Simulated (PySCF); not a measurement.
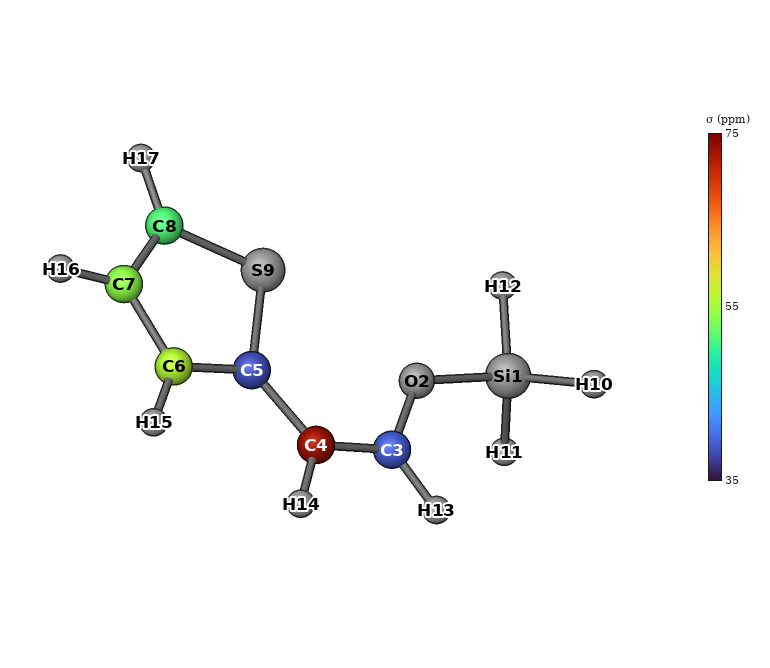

Atoms are coloured by their isotropic NMR shieldings (C only, the others grey). The geometry was computed by an optimisation with PBE0-D3(BJ)/def2-SVP. No frequency run is at hand to confirm it as a minimum. Method: GIAO PBE0/pcSseg-1 NMR shielding, non-relativistic, IEF-PCM cyclohexane (PySCF 2.14.0).

List the isotropic NMR shieldings of the C atoms.

```tsv
atom	σ (ppm)
C3	39.4
C4	72.9
C5	38.7
C6	56.0
C7	54.0
C8	51.6
```

The PBE0/pcSseg-1 NMR shielding run behind this (17 atoms in its input) took 50 s of wall time on one thread of Arm Neoverse V1, with a peak memory of 1 GiB. The host was shared with other jobs.
